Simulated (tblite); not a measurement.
**Geometry relaxation, with input and output: Si₃H₆Cl (part 1 of 2)**

- system: Si₃H₆Cl, multiplicity 2
- method: GFN2-xTB geometry optimisation, gas phase (tblite 0.8.0)

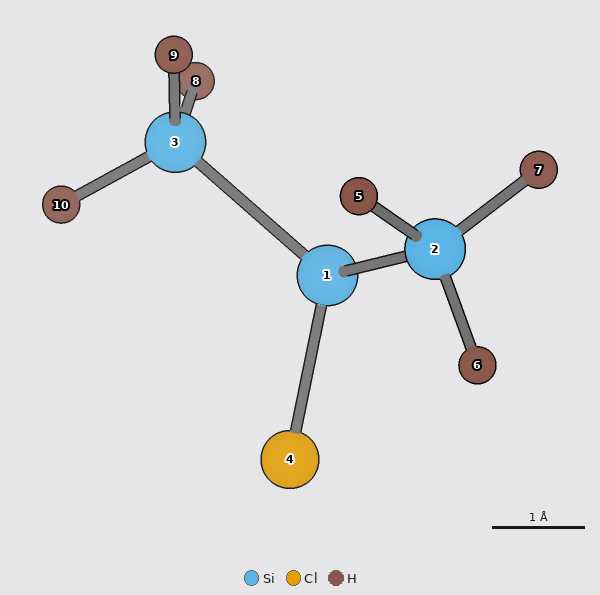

The starting structure (ball-and-stick view, seen at a tilt; atoms are numbered from 1 in the order of the input).

### The input
```
{"job": {"kind": "relax", "xc": "GFN2-xTB", "basis": "xTB"}, "charge": 0, "multiplicity": 2}
Si     0.537322    -0.438435     0.563231
Si     2.516435    -1.318647     0.022763
Si     0.560995     1.006408     2.258490
Cl    -1.119548    -1.757043     0.496259
H      3.337131    -1.376669     1.175807
H      2.308891    -2.630143    -0.478153
H      3.147518    -0.504343    -0.991688
H      0.041478     2.248154     1.800769
H      1.889359     1.191696     2.713585
H     -0.241774     0.521857     3.323793
```

The first line tells a small driver script what to run in tblite; the rest is the geometry in Å.

Run on 1 CPU thread, shared host.

Command:
```bash
OMP_NUM_THREADS=1 python <driver script> task.json out
```

### What the program printed
```
step      E/eV     max force
  0    -347.36902    1.759
  1    -347.48383    1.249
  2    -347.59591    0.595
  3    -347.61258    0.576
  4    -347.64416    0.395
  5    -347.66206    0.347
  6    -347.67873    0.308
  7    -347.69057    0.400
  8    -347.70025    0.383
  9    -347.71065    0.250
 10    -347.71724    0.209
 11    -347.71979    0.134
 12    -347.72249    0.170
 13    -347.72656    0.218
 14    -347.73181    0.237
 15    -347.73594    0.164
 16    -347.73770    0.077
 17    -347.73818    0.056
 18    -347.73852    0.058
 19    -347.73921    0.092
 20    -347.74009    0.094
 21    -347.74096    0.095
 22    -347.74153    0.071
 23    -347.74196    0.060
 24    -347.74244    0.085
 25    -347.74312    0.094
 26    -347.74415    0.153
 27    -347.74577    0.190
 28    -347.74823    0.183
 29    -347.75128    0.198
 30    -347.75366    0.138
 31    -347.75479    0.070
 32    -347.75510    0.052
 33    -347.75535    0.068
 34    -347.75580    0.083
 35    -347.75648    0.096
 36    -347.75720    0.089
 37    -347.75761    0.046
 38    -347.75777    0.031
 39    -347.75787    0.035
 40    -347.75804    0.051
 41    -347.75832    0.072
 42    -347.75863    0.068
 43    -347.75885    0.036
 44    -347.75894    0.017
 45    -347.75898    0.018
 46    -347.75902    0.020
 47    -347.75908    0.022
 48    -347.75917    0.030
 49    -347.75929    0.037
 50    -347.75940    0.029
 51    -347.75947    0.018
 52    -347.75950    0.016
 53    -347.75952    0.016
 54    -347.75958    0.027
 55    -347.75969    0.044
 56    -347.75994    0.064
 57    -347.76041    0.081
 58    -347.76101    0.087
 59    -347.76150    0.059
 60    -347.76184    0.046
 61    -347.76208    0.058
 62    -347.76248    0.070
 63    -347.76308    0.076
 64    -347.76370    0.090
 65    -347.76309    0.117
 66    -347.76449    0.050
 67    -347.76473    0.050
 68    -347.76514    0.047
 69    -347.76538    0.046
 70    -347.76609    0.072
 71    -347.76685    0.099
 72    -347.76797    0.119
 73    -347.76888    0.107
 74    -347.76963    0.076
 75    -347.77037    0.090
 76    -347.77098    0.133
 77    -347.77196    0.107
 78    -347.77294    0.066
 79    -347.77383    0.043
 80    -347.77431    0.052
 81    -347.77470    0.051
 82    -347.77492    0.048
 83    -347.77514    0.047
 84    -347.77537    0.050
 85    -347.77557    0.061
 86    -347.77594    0.056
 87    -347.77628    0.042
 88    -347.77654    0.038
 89    -347.77684    0.046
 90    -347.77712    0.051
 91    -347.77740    0.045
 92    -347.77768    0.037
 93    -347.77791    0.029
 94    -347.77811    0.029
 95    -347.77825    0.025
 96    -347.77834    0.028
 97    -347.77843    0.029
 98    -347.77856    0.032
 99    -347.77879    0.044
100    -347.77901    0.044
101    -347.77916    0.034
102    -347.77929    0.033
103    -347.77943    0.039
104    -347.77960    0.052
105    -347.77977    0.048
106    -347.77991    0.024
107    -347.78000    0.021
108    -347.78005    0.018
109    -347.78012    0.024
110    -347.78017    0.021
111    -347.78024    0.023
112    -347.78034    0.036
113    -347.78054    0.052
114    -347.78086    0.066
115    -347.78124    0.065
116    -347.78164    0.060
117    -347.78213    0.059
118    -347.78283    0.076
119    -347.78351    0.118
120    -347.78291    0.133
121    -347.78522    0.127
122    -347.78585    0.060
123    -347.78661    0.061
124    -347.78748    0.074
125    -347.78796    0.070
126    -347.78830    0.052
127    -347.78791    0.115
128    -347.78874    0.035
129    -347.78890    0.030
130    -347.78933    0.065
131    -347.78960    0.041
132    -347.78988    0.041
133    -347.79021    0.040
134    -347.79042    0.030
135    -347.79057    0.031
136    -347.79071    0.038
137    -347.79085    0.041
138    -347.79103    0.045
139    -347.79120    0.030
140    -347.79127    0.024
141    -347.79130    0.024
142    -347.79135    0.026
143    -347.79141    0.023
144    -347.79150    0.023
145    -347.79157    0.029
146    -347.79164    0.024
147    -347.79168    0.018
148    -347.79177    0.022
149    -347.79182    0.027
150    -347.79193    0.043
151    -347.79208    0.054
152    -347.79226    0.056
153    -347.79245    0.049
154    -347.79266    0.046
155    -347.79287    0.036
156    -347.79304    0.036
157    -347.79322    0.040
158    -347.79341    0.041
159    -347.79364    0.051
160    -347.79382    0.043
161    -347.79402    0.028
162    -347.79412    0.025
163    -347.79417    0.025
164    -347.79423    0.017
165    -347.79429    0.019
166    -347.79433    0.028
167    -347.79437    0.030
168    -347.79441    0.023
169    -347.79444    0.012
170    -347.79445    0.008
```

### Trajectory as extended XYZ (Å, eV, eV/Å), 26 frames, from step=0 to step=170
```
10
Properties=species:S:1:pos:R:3:forces:R:3 step=0 energy=-347.36902
Si    0.5373   -0.4384    0.5632   -1.3980  -0.3710  -1.0020
Si    2.5164   -1.3186    0.0228   -0.0150  -0.0520  -0.5630
Si    0.5610    1.0064    2.2585   -0.4570  -0.0780   0.1430
Cl   -1.1195   -1.7570    0.4963    0.5120   0.3150   0.1210
H     3.3371   -1.3767    1.1758    0.8330  -0.0830   0.7770
H     2.3089   -2.6301   -0.4782    0.1080  -0.9300  -0.3860
H     3.1475   -0.5043   -0.9917    0.2630   0.1850  -0.2280
H     0.0415    2.2482    1.8008   -0.3070   0.9320  -0.1600
H     1.8894    1.1917    2.7136    0.9770   0.2180   0.3890
H    -0.2418    0.5219    3.3238   -0.5160  -0.1350   0.9100
10
Properties=species:S:1:pos:R:3:forces:R:3 step=7 energy=-347.69057
Si    0.4590   -0.3631    0.4091   -0.0650  -0.1770   0.1460
Si    2.5115   -1.3717   -0.0048   -0.1400   0.0590  -0.0940
Si    0.5021    1.0149    2.2832   -0.1070  -0.0850  -0.1340
Cl   -1.1062   -1.7824    0.5319    0.3170   0.2430   0.0200
H     3.4022   -1.4004    1.1665   -0.0440  -0.0780  -0.0690
H     2.3854   -2.7324   -0.5261    0.1240  -0.0010   0.0000
H     3.1853   -0.5187   -0.9949    0.0270  -0.1110   0.0090
H     0.0252    2.3286    1.8450   -0.0530   0.0790   0.1370
H     1.8897    1.2065    2.7347   -0.0940  -0.0390  -0.0100
H    -0.2763    0.5615    3.4404    0.0350   0.1100  -0.0050
10
Properties=species:S:1:pos:R:3:forces:R:3 step=14 energy=-347.73181
Si    0.4774   -0.3536    0.4122    0.1120   0.1230   0.0760
Si    2.4983   -1.3931   -0.0350    0.1290   0.0150  -0.1980
Si    0.4548    1.0331    2.2749   -0.0560   0.0210   0.1130
Cl   -1.0409   -1.7543    0.5568   -0.0590  -0.0670   0.0150
H     3.3827   -1.4439    1.1353    0.0020  -0.0170   0.0340
H     2.4535   -2.7665   -0.5497   -0.0110   0.0660  -0.0090
H     3.2116   -0.5571   -1.0240   -0.0890  -0.1390   0.0920
H    -0.0165    2.3790    1.9171   -0.0170  -0.0630   0.0360
H     1.8484    1.1828    2.7219   -0.0410   0.0070  -0.0320
H    -0.2915    0.6164    3.4754    0.0300   0.0540  -0.1260
10
Properties=species:S:1:pos:R:3:forces:R:3 step=21 energy=-347.74096
Si    0.5081   -0.3315    0.4324    0.0590  -0.0590  -0.0460
Si    2.5125   -1.4078   -0.0530   -0.0180  -0.0060   0.0450
Si    0.4384    1.0434    2.2919    0.0260   0.0430   0.0170
Cl   -1.0135   -1.7466    0.5688    0.0030   0.0020   0.0000
H     3.3817   -1.4627    1.1343   -0.0150  -0.0230  -0.0590
H     2.4584   -2.7731   -0.5807   -0.0280   0.0100   0.0160
H     3.2198   -0.5946   -1.0458    0.0320   0.0120  -0.0250
H    -0.0460    2.3828    1.9454   -0.0240   0.0210  -0.0190
H     1.8374    1.1951    2.7149   -0.0230   0.0250   0.0330
H    -0.3190    0.6379    3.4767   -0.0120  -0.0270   0.0390
10
Properties=species:S:1:pos:R:3:forces:R:3 step=28 energy=-347.74823
Si    0.5672   -0.3199    0.4484   -0.1130   0.0980   0.1050
Si    2.5292   -1.4250   -0.0745   -0.0080  -0.0290   0.0820
Si    0.4244    1.0600    2.3173    0.0530   0.0290  -0.0370
Cl   -0.9678   -1.7282    0.5790    0.0170   0.0100  -0.0100
H     3.4163   -1.5138    1.0898    0.0490  -0.0480   0.0320
H     2.3967   -2.7752   -0.6095   -0.0190  -0.1130  -0.0150
H     3.2570   -0.6497   -1.0720    0.0760   0.1100  -0.1240
H    -0.1032    2.3799    1.9411   -0.0160  -0.0480   0.0090
H     1.8063    1.2861    2.7753   -0.0860  -0.0160   0.0070
H    -0.3484    0.6286    3.4899    0.0460   0.0050  -0.0480
10
Properties=species:S:1:pos:R:3:forces:R:3 step=35 energy=-347.75648
Si    0.6229   -0.2903    0.4802   -0.0090   0.0460   0.0390
Si    2.5517   -1.4441   -0.0927    0.0490  -0.0110  -0.0540
Si    0.4151    1.0902    2.3388   -0.0400  -0.0650  -0.0570
Cl   -0.9126   -1.7015    0.5876   -0.0030   0.0110  -0.0010
H     3.4737   -1.6019    1.0396    0.0210  -0.0240   0.0020
H     2.3225   -2.7886   -0.6307    0.0090   0.0250   0.0150
H     3.2964   -0.6928   -1.1161   -0.0600  -0.0190   0.0540
H    -0.1825    2.3675    1.9366   -0.0230   0.0320   0.0000
H     1.7538    1.3879    2.8534    0.0550   0.0140   0.0050
H    -0.3631    0.6164    3.4881    0.0000  -0.0090  -0.0030
10
Properties=species:S:1:pos:R:3:forces:R:3 step=42 energy=-347.75863
Si    0.6458   -0.2784    0.4901    0.0020  -0.0410  -0.0270
Si    2.5622   -1.4555   -0.0872   -0.0110   0.0090  -0.0100
Si    0.4073    1.0972    2.3368    0.0030   0.0450   0.0520
Cl   -0.8999   -1.6812    0.5880   -0.0080   0.0100  -0.0050
H     3.5044   -1.6442    1.0237    0.0150  -0.0030   0.0020
H     2.3094   -2.7914   -0.6323    0.0010   0.0030  -0.0040
H     3.2811   -0.6921   -1.1154    0.0030  -0.0070   0.0170
H    -0.2126    2.3706    1.9423    0.0060  -0.0260   0.0120
H     1.7456    1.4137    2.8556   -0.0250   0.0050  -0.0200
H    -0.3655    0.6041    3.4834    0.0140   0.0050  -0.0170
10
Properties=species:S:1:pos:R:3:forces:R:3 step=49 energy=-347.75929
Si    0.6581   -0.2802    0.4993    0.0120  -0.0030  -0.0060
Si    2.5684   -1.4637   -0.0851   -0.0220   0.0260   0.0150
Si    0.4057    1.1045    2.3414   -0.0110  -0.0060  -0.0050
Cl   -0.9015   -1.6672    0.5846   -0.0070   0.0010  -0.0020
H     3.5275   -1.6693    1.0080    0.0030  -0.0090   0.0180
H     2.2950   -2.7902   -0.6391    0.0010  -0.0240  -0.0130
H     3.2864   -0.6982   -1.1102    0.0100   0.0100  -0.0130
H    -0.2342    2.3659    1.9470   -0.0090  -0.0010  -0.0020
H     1.7360    1.4459    2.8573    0.0110   0.0040  -0.0010
H    -0.3635    0.5953    3.4817    0.0110   0.0020   0.0090
10
Properties=species:S:1:pos:R:3:forces:R:3 step=56 energy=-347.75994
Si    0.6494   -0.2872    0.4944    0.0010   0.0300   0.0250
Si    2.5666   -1.4622   -0.0792    0.0160  -0.0550   0.0280
Si    0.4054    1.1013    2.3382    0.0350  -0.0160  -0.0340
Cl   -0.9227   -1.6591    0.5749    0.0030  -0.0060  -0.0050
H     3.5200   -1.6745    1.0234   -0.0430   0.0080  -0.0380
H     2.3109   -2.7902   -0.6473    0.0040   0.0300   0.0130
H     3.2880   -0.6877   -1.0958    0.0110   0.0100   0.0000
H    -0.2453    2.3583    1.9502   -0.0140   0.0070  -0.0060
H     1.7447    1.4465    2.8309   -0.0040   0.0040  -0.0100
H    -0.3393    0.5976    3.4951   -0.0090  -0.0130   0.0260
10
Properties=species:S:1:pos:R:3:forces:R:3 step=63 energy=-347.76308
Si    0.7104   -0.2734    0.5292   -0.0440  -0.0120  -0.0320
Si    2.5820   -1.5043   -0.0702    0.0130   0.0340  -0.0660
Si    0.3991    1.1130    2.3542   -0.0220   0.0180   0.0460
Cl   -0.9358   -1.5654    0.5213    0.0380  -0.0070  -0.0110
H     3.5151   -1.8147    1.0194    0.0070  -0.0180   0.0390
H     2.2832   -2.7786   -0.7268   -0.0180  -0.0230   0.0120
H     3.3495   -0.7043   -1.0370   -0.0100  -0.0010   0.0330
H    -0.4211    2.2664    1.9564    0.0080  -0.0090   0.0250
H     1.7138    1.6214    2.7597    0.0170   0.0160  -0.0160
H    -0.2185    0.5826    3.5787    0.0110   0.0010  -0.0300
10
Properties=species:S:1:pos:R:3:forces:R:3 step=70 energy=-347.76609
Si    0.6941   -0.2721    0.5180    0.0520  -0.0030  -0.0210
Si    2.5726   -1.5116   -0.0630   -0.0340   0.0320   0.0340
Si    0.4102    1.1068    2.3558   -0.0190   0.0460  -0.0520
Cl   -0.9619   -1.5392    0.4660   -0.0060  -0.0380   0.0000
H     3.4552   -1.8654    1.0564    0.0050  -0.0030   0.0370
H     2.3020   -2.7750   -0.7529   -0.0240   0.0140  -0.0250
H     3.3815   -0.6732   -0.9565    0.0060  -0.0160  -0.0150
H    -0.4962    2.2053    1.9840    0.0310  -0.0190   0.0460
H     1.7268    1.6873    2.6508   -0.0290  -0.0030   0.0010
H    -0.1065    0.5799    3.6264    0.0180  -0.0100  -0.0050
```

Run time: the GFN2-xTB geometry optimisation behind this (10 atoms in its input) took 1.3 s (wall time) on one thread of AMD EPYC 9R45. The machine was shared, so the time is rough.
